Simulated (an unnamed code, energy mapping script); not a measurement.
# CsCrBr3 in a distorted perovskite structure: energy mapping under PBEsol+U (3.32 eV) (octahedra turned by 9°)

Aim: the exchange couplings of CsCrBr3 in a distorted perovskite structure from the energies of a few collinear orders, and the ordering temperature that they give.

Main program and level: unnamed code; PBEsol with U = 3.32 eV on Cr d, ortho-atomic projectors; plane waves, U on orthogonalised atomic orbitals unless named otherwise, collinear spin, no spin–orbit coupling.

## 1. Set-up

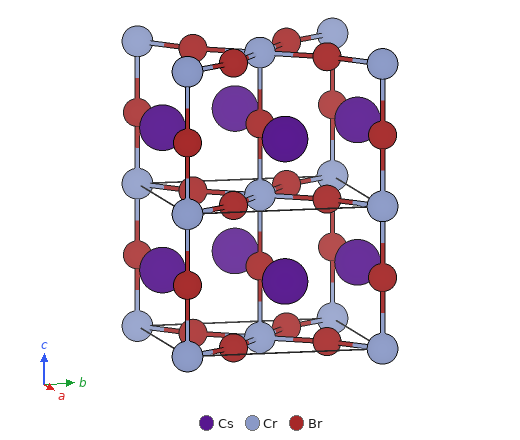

Start, viewed slightly off an axis; caesium purple, chromium light blue, bromine red. 1×1×2 cells are drawn. Some periodic images of atoms are drawn too.

This cell was built for the study (perovskite prototype, lattice guessed from radii), not taken from an experiment; the compound need not form in this structure.

The parent cell was relaxed beforehand in the unnamed code under PBEsol with U = 3.15 eV on Cr d, ortho-atomic projectors, from parallel moments.

This cell differs from the relaxed one by: octahedra turned by 9°. The bonds from the magnetic cation to the anions keep their length, so the cell shrinks in the plane.

The U corrects the self-interaction that lets semilocal functionals spread d and f electrons too far. Its value here is typed, not computed.

## 2. A run to fix the orbital filling

A corrected shell can settle in several orbital fillings. One parallel run, with an occupation width a fifth wider than the orders use, therefore is to supply the occupation matrices. All orders start from them.

input.yaml reads:

```yaml
crystal:
  lattice:
    - [5.2244789527, 5.2244789527, 0.0]
    - [-5.2244789527, 5.2244789527, 0.0]
    - [0.0, 0.0, 5.28960274]
  atoms:
    - { symbol: Cs, position: [0.0, 0.5, 0.5] }
    - { symbol: Cs, position: [0.5, 0.0, 0.5] }
    - { symbol: Cr, position: [0.0, 0.0, 0.0], spin: 3.0 }
    - { symbol: Cr, position: [0.5, 0.5, 0.0], spin: 3.0 }
    - { symbol: Br, position: [0.0, 0.0, 0.5] }
    - { symbol: Br, position: [0.5, 0.5, 0.5] }
    - { symbol: Br, position: [0.28959611, 0.21040389, 0.0] }
    - { symbol: Br, position: [0.71040389, 0.78959611, 0.0] }
    - { symbol: Br, position: [0.21040389, 0.71040389, 0.0] }
    - { symbol: Br, position: [0.78959611, 0.28959611, 0.0] }
magnetization:
  spin_polarized: true
kpoints:
  mp_grid: { grid: [5, 5, 7] }
hamiltonian:
  xc: pbesol
  hubbard:
    sites: [{ species: Cr, l: d, u_eff: 3.32 }]
    projectors: ortho-atomic
scf:
  occupations: { method: fermi_dirac, width: 0.06 }
output:
  eigenvalues: true
```

The run is started by

```bash
$ dft run input.yaml --threads 4 --pin off --max-ram 8192MiB --backend cpu --events-out ev --progress --plain --runs-dir out
```

Numbers of over 12 decimals in the logs are rounded to 6 here.

The log of the run:

```text
Engine: dft, aarch64-unknown-linux-gnu
Pseudopotentials: kind: paw
Pseudopotential: Cs, paw, valence charge 9, recommended cutoff 420 eV (normal), Cs.paw
Pseudopotential: Cr, paw, valence charge 14, recommended cutoff 420 eV (normal), Cr.paw
Pseudopotential: Br, paw, valence charge 7, recommended cutoff 420 eV (normal), Br.paw
Functional definition: PBEsol
  exchange = pbesol_x
  correlation = pbesol_c
Crystal: 10 atoms, lattice volume = 288.761 Å³
Basis set: ecut = 420 eV, 5625 PW (Γ)
Bands: 57, of which v1, the nominal top of the filled ones, is band 44 counted from 1 (43 counted from 0)
Symmetry: 16 space group operations
Space group: P4/mbm (ITA 127), of the structure as read, at distance tolerance 6.6e-5 Å
Magnetic group: BNS 127.387 (UNI 1047), of the structure as read, at distance tolerance 6.6e-5 Å
k-points: 24 of 175
Non-local potential: Cs, projectors of the file, l = 0: 3, l = 1: 2, l = 2: 2, l = 3: 2
Non-local potential: Cr, projectors of the file, l = 0: 3, l = 1: 2, l = 2: 3, l = 3: 1
Non-local potential: Br, projectors of the file, l = 0: 2, l = 1: 2, l = 2: 2
PAW form: soft (Blöchl's): semilocal exchange-correlation on the pseudo side does not see the compensation charge
PAW frozen core: Cs, regenerated for the run's functional, and the local potential with it (the file was generated under x = pbe(κ = 0.804, μ = 0.219515), c = pbe(β = 0.066725))
PAW frozen core: Cr, regenerated for the run's functional, and the local potential with it (the file was generated under x = pbe(κ = 0.804, μ = 0.219515), c = pbe(β = 0.066725))
PAW frozen core: Br, regenerated for the run's functional, and the local potential with it (the file was generated under x = pbe(κ = 0.804, μ = 0.219515), c = pbe(β = 0.066725))
PAW one-centre angular grid: Cs, 194 points (default); XC on 64 Gauss nodes
PAW one-centre angular grid: Cr, 590 points (default); XC on 64 Gauss nodes
PAW one-centre angular grid: Br, 110 points (default); XC on 64 Gauss nodes
Initial density: superposition of atomic densities (chi_scale 0.1, normalization cell, long waves kept (reshape's long-wave potential 0.00 eV rms))
Starting moments: Σ|m| = 6 μB on 2 of 10 sites
Initial wavefunctions: pseudopotential atomic-orbital guess
Functional: x = pbesol(κ = 0.804, μ = 0.123457), c = pbesol(β = 0.046)
SCF iter   1: F=—  HF=-34297.216904 eV  |F-HF|=—  |Δ(HF+E_count)|=         —  Δρ=3.69e-2 (↑3.69e-2 ↓1.99e-2)  dr2=5.76e0  dr2_m=1.55e0  M=8.000 μB ∫|m|=8.718 μB  β_m=1.00  ethr=3.10e-3  ⟨swp⟩=10.6  Hψ=13181  notcnv=0  defer=11
preconditioner: auto → Kerker (q_TF=auto, 2.238 Å⁻¹)  [metal: Δε(μ)=0.034 eV  Ē_g=9.473 eV  σ=0.060 eV  W_gap=0.14  n_scr=46 (ndim 8)  ℏωp=18.0 eV  f_vac=0.000  D(μ)=2.00/eV (n_scr^D=4)]
[...]
spin=Collinear: Kerker preconditioning applied to the charge; magnetization (m = ρ↑ − ρ↓) channel mixes plain (no charge-response kernel on spin).
[...]
an SCF along what the orbitals of the run's state read of its open shells (or to have them read: on a GPU, or by another smearing), with 8 of the crystal's symmetry operations given up (36 k-points in place of 24), reached no lower state that the run goes on to. This is no proof of a minimum
[...]
spin=Collinear: Kerker preconditioning applied to the charge; magnetization (m = ρ↑ − ρ↓) channel mixes plain (no charge-response kernel on spin).
[...]
an SCF along what the orbitals of the run's state read of its open shells (or to have them read: on a GPU, or by another smearing), with 8 of the crystal's symmetry operations given up (36 k-points in place of 24), reached no lower state that the run goes on to. This is no proof of a minimum
SCF converged after 16 iterations
an eigenvalue changed by more than its tolerance at an iteration that met the thresholds in force, so the SCF went on 1 time: the last check found none over its tolerance
Magnetization: 8.0000 μB (48.0000 up, 40.0000 down)
Absolute magnetization: 8.9215 μB (∫|ρ↑−ρ↓|, with the PAW one-centre terms)
Spin contamination: 0.2695 ħ² per cell (⟨S²⟩ above its minimum at these occupations)
Per-site moments (μB) at R_I (Å): [(0.00223981, 1.418687), (0.00223981, 1.418687), (3.735754, 1.090981), (3.735754, 1.090981), (-0.057728, 1.090981), (-0.057728, 1.090981), (-0.062610, 1.090981), (-0.062610, 1.090981), (-0.062610, 1.090981), (-0.062610, 1.090981)]
Free energy (F): -34296.940420 eV
Harris-Foulkes:  -34296.940420 eV  (|F-HF|=5.53e-10)
Internal energy: -34296.918612 eV  (E = F + TS)
E sigma→0 (E₀):  -34296.929516 eV
Entropy (-TS):   -0.021808 eV (-2.181 meV/atom)
Fermi energy:    5.575408 eV
--- Per-component energies (eV) ---
  E_band       = -752.893801
  E_kinetic    = 1773.827800
  E_local      = -6463.175266  (includes V_loc(G=0)·N_el)
  E_nonlocal   = 662.052327
  E_hartree    = 2560.420130
  E_xc         = -2190.573600
  E_vxc        = -1228.792664  (∫ρ·V_xc dr)
  E_hubbard    = 2.399449  (on-site DFT+U / exact-exchange correction)
  E_vhub       = -10.934328  (the Hubbard potential's part of the band-sum identity)
  E_paw        = -25529.953262  (= ΣΔE_a)
  E_vpaw       = -606.711360  (= ΣTr[D̂ρ^β])
  E_aug_tail   = 0.000704  (compensation charges beyond the density's cutoff)
  E_ewald      = -5113.078837
  E_core_change = 1.161941  (= ΣΔE_core)
  E_smearing   = -0.021808  (= −TS)
  E_closure    = -0.000000  (closes the sum)
  Σ components = -34296.940420   (vs F -34296.940420, Δ=0.00e0)
--- Band table (eV; the first three rows and the last of 48) ---
  k-point 0 ↑: bands = [... 40 lower, 3.9613, 4.1182, 4.1182, 4.1221, 4.1936, 4.1936, 4.5321, 4.5809, ... 9 higher]
  k-point 1 ↑: bands = [... 40 lower, 3.9205, 3.9938, 4.0993, 4.0993, 4.2604, 4.2604, 4.5905, 4.9480, ... 9 higher]
  k-point 2 ↑: bands = [... 40 lower, 3.9796, 4.0597, 4.2041, 4.2041, 4.3454, 4.3454, 4.6181, 5.3396, ... 9 higher]
  k-point 23 ↓: bands = [... 40 lower, 9.2931, 9.4001, 9.9198, 9.9510, 9.9650, 9.9892, 10.1139, 10.1810, ... 9 higher]
Occupation matrices written to <dir>
```

Wall time 3 min (4 threads of Arm Neoverse V1, shared host); peak memory 3.1 GiB.

Read from the output:

```
final state                       : ferromagnetic
electrons in the corrected shells : 4.739, 4.739 e
largest moment                    : 3.736 μB
```

## 3. Parallel start in cell A (10 atoms)

The parallel order is the zero of energy for this cell and mesh.

This run holds the same structure in another cell (a 7.389 → 5.290 Å, c 5.290 → 7.389 Å).

input.yaml reads:

```yaml
crystal:
  lattice:
    - [0.0, 0.0, 5.28960274]
    - [5.2244789527, 5.2244789527, 0.0]
    - [-5.2244789527, 5.2244789527, 0.0]
  atoms:
    - { symbol: Cs, position: [0.5, 0.0, 0.5] }
    - { symbol: Cs, position: [0.5, 0.5, 0.0] }
    - { symbol: Cr, position: [0.0, 0.0, 0.0], spin: 3.0 }
    - { symbol: Cr, position: [0.0, 0.5, 0.5], spin: 3.0 }
    - { symbol: Br, position: [0.5, 0.0, 0.0] }
    - { symbol: Br, position: [0.5, 0.5, 0.5] }
    - { symbol: Br, position: [0.0, 0.28959611, 0.21040389] }
    - { symbol: Br, position: [0.0, 0.71040389, 0.78959611] }
    - { symbol: Br, position: [0.0, 0.21040389, 0.71040389] }
    - { symbol: Br, position: [0.0, 0.78959611, 0.28959611] }
magnetization:
  spin_polarized: true
kpoints:
  mp_grid: { grid: [7, 5, 5] }
hamiltonian:
  xc: pbesol
  hubbard:
    sites:
      - { species: Cr, l: d, u_eff: 3.32 }
      - { site: 2, l: d, u_eff: 3.32, starting_ns: [{ spin: up, occupation_matrix: cr3_major }, { spin: down, occupation_matrix: cr3_minor }] }
      - { site: 3, l: d, u_eff: 3.32, starting_ns: [{ spin: up, occupation_matrix: cr4_major }, { spin: down, occupation_matrix: cr4_minor }] }
    projectors: ortho-atomic
    occupation_matrices:
      cr3_major:
        matrix:
          - [0.715, 0.0, 0.0, 0.0, 0.0]
          - [0.0, 0.995, 0.0, 0.0, 0.0]
          - [0.0, 0.0, 0.995, 0.0, 0.0]
          - [0.0, 0.0, 0.0, 0.745, 0.087]
          - [0.0, 0.0, 0.0, 0.087, 0.964]
      cr3_minor:
        matrix:
          - [0.109, 0.0, 0.0, 0.0, 0.0]
          - [0.0, 0.036, 0.0, 0.0, 0.0]
          - [0.0, 0.0, 0.036, 0.0, 0.0]
          - [0.0, 0.0, 0.0, 0.104, -0.019]
          - [0.0, 0.0, 0.0, -0.019, 0.041]
      cr4_major:
        matrix:
          - [0.715, 0.0, 0.0, 0.0, 0.0]
          - [0.0, 0.995, 0.0, 0.0, 0.0]
          - [0.0, 0.0, 0.995, 0.0, 0.0]
          - [0.0, 0.0, 0.0, 0.745, -0.087]
          - [0.0, 0.0, 0.0, -0.087, 0.964]
      cr4_minor:
        matrix:
          - [0.109, 0.0, 0.0, 0.0, 0.0]
          - [0.0, 0.036, 0.0, 0.0, 0.0]
          - [0.0, 0.0, 0.036, 0.0, 0.0]
          - [0.0, 0.0, 0.0, 0.104, 0.019]
          - [0.0, 0.0, 0.0, 0.019, 0.041]
scf:
  occupations: { method: fermi_dirac, width: 0.05 }
output:
  eigenvalues: true
```

The log of the run:

```text
[...]
Crystal: 10 atoms, lattice volume = 288.761 Å³
Basis set: ecut = 420 eV, 5625 PW (Γ)
Bands: 57, of which v1, the nominal top of the filled ones, is band 44 counted from 1 (43 counted from 0)
Symmetry: 16 space group operations
[...]
k-points: 24 of 175
[...]
Starting moments: Σ|m| = 6 μB on 2 of 10 sites
[...]
SCF iter   1: F=—  HF=-34297.819435 eV  |F-HF|=—  |Δ(HF+E_count)|=         —  Δρ=3.52e-2 (↑3.52e-2 ↓2.07e-2)  dr2=5.21e0  dr2_m=1.53e0  M=8.000 μB ∫|m|=8.704 μB  β_m=1.00  ethr=3.10e-3  ⟨swp⟩=10.8  Hψ=13222  notcnv=0  defer=8
[...]
SCF iter  11: F=—  HF=-34296.935772 eV  |F-HF|=—  |Δ(HF+E_count)|=   9.46e-4  Δρ=6.87e-5 (↑6.87e-5 ↓4.66e-5)  dr2=2.39e-5  dr2_m=1.72e-6  M=8.000 μB ∫|m|=8.933 μB  β_m=0.30  ethr=5.81e-8  ⟨swp⟩=2.2  Hψ=3738  notcnv=0  defer=212
[...]
spin-set hold released at iteration 11 (settled: charge residual and site-moment steps within their bounds): the magnetisation degrees of freedom join the quasi-Newton model from the next iteration; the mixer history was flushed
SCF iter  12: F=—  HF=-34296.936389 eV  |F-HF|=—  |Δ(HF+E_count)|=   6.17e-4  Δρ=7.38e-5 (↑7.38e-5 ↓3.62e-5)  dr2=1.92e-5  dr2_m=3.17e-6  M=8.000 μB ∫|m|=8.934 μB  β_m=0.65  ethr=2.72e-8  ⟨swp⟩=2.0  Hψ=4016  notcnv=0  defer=213
[...]
SCF iter  17: F=-34296.937008 eV  HF=-34296.937008 eV  |F-HF|=7.44e-9  |Δ(HF+E_count)|=   7.07e-8  Δρ=9.65e-7 (↑9.65e-7 ↓5.71e-7)  dr2=1.95e-8  dr2_m=3.11e-10  M=8.000 μB ∫|m|=8.935 μB  ethr=1.14e-10  ⟨swp⟩=13.3  Hψ=10255  notcnv=0
SCF 1 converged in 17 iterations: F = -34296.937008 eV  dr2 = 1.95e-8
[...]
SCF converged after 17 iterations
Magnetization: 8.0000 μB (48.0000 up, 40.0000 down)
Absolute magnetization: 8.9215 μB (∫|ρ↑−ρ↓|, with the PAW one-centre terms)
[...]
Per-site moments (μB) at R_I (Å): [(0.00224453, 1.418687), (0.00224453, 1.418687), (3.735763, 1.090981), (3.735763, 1.090981), (-0.057802, 1.090981), (-0.057802, 1.090981), (-0.062551, 1.090981), (-0.062551, 1.090981), (-0.062551, 1.090981), (-0.062551, 1.090981)]
Free energy (F): -34296.937008 eV
[...]
Internal energy: -34296.921063 eV  (E = F + TS)
E sigma→0 (E₀):  -34296.929035 eV
Entropy (-TS):   -0.015944 eV (-1.594 meV/atom)
Fermi energy:    5.574431 eV
[...]
--- Specified on-site occupations, and those of the state reported ---
  electrons in the specified blocks: 9.4800 specified, 9.4780 found
  site 3 (l=d) ↑: largest change of an orbital's occupation 0.0011; electrons 4.4140 specified, 4.4129 found; spectral distance 0.0013
[...]
site 3 (l=d) ↓: largest change of an orbital's occupation 0.0004; electrons 0.3260 specified, 0.3261 found; spectral distance 0.0006
[...]
--- Band table (eV; the first three rows and the last of 48) ---
  k-point 0 ↑: bands = [... 40 lower, 3.9615, 4.1183, 4.1183, 4.1221, 4.1934, 4.1934, 4.5349, 4.5781, ... 9 higher]
  k-point 1 ↑: bands = [... 40 lower, 3.8617, 3.9827, 4.0856, 4.1437, 4.1939, 4.2040, 4.5819, 4.6864, ... 9 higher]
  k-point 2 ↑: bands = [... 40 lower, 3.8811, 4.0061, 4.0099, 4.0886, 4.1979, 4.2057, 4.6288, 4.6645, ... 9 higher]
  k-point 23 ↓: bands = [... 40 lower, 9.2940, 9.4010, 9.9209, 9.9506, 9.9646, 9.9904, 10.1134, 10.1805, ... 9 higher]
Occupation matrices written to <dir>
```

It took 27 s on 4 threads; peak memory 1.2 GiB; 1.7 min of CPU time.

Spin moment in the sphere by atom:

| atom | spin moment in the sphere (μB) |
| --- | --- |
| Cs1 | 0.00 |
| Cs2 | 0.00 |
| Cr3 | 3.74 |
| Cr4 | 3.74 |
| Br5 | -0.06 |
| Br6 | -0.06 |
| Br7 | -0.06 |
| Br8 | -0.06 |
| Br9 | -0.06 |
| Br10 | -0.06 |

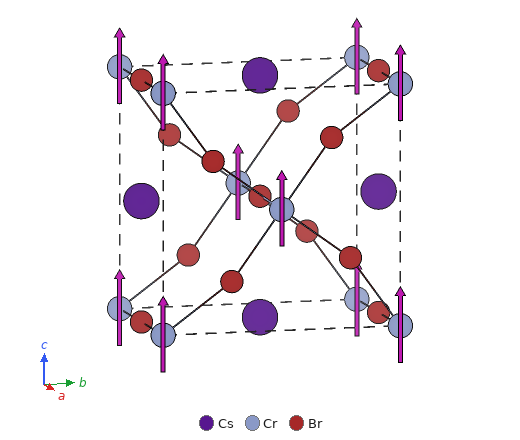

Spin moment in the sphere as arrows, the longest 3.74 μB. Up and down stand for the sign. Arrows give size and sign along the axis of quantisation, drawn up and down the page. Some periodic images of atoms are drawn too.

The run ends ferromagnetic.

[end of part 1 of 2]

[Logs and program files are shortened in this print: banners, set-up blocks, solver, clock and traceback lines can be left out without a mark of their own.]

[Logs are printed without paths, hosts, clocks, repeated set-up lines and the standing remarks that a program may print on its own settings, such as how far it seeks lower states.]

[Hosts, paths, dates, database ids (printed as entryN), source tags and the programs' standing remarks are cut or masked in the printed files.]

[Where a cell is said to come from a database of computed structures, the database is the Materials Project.]
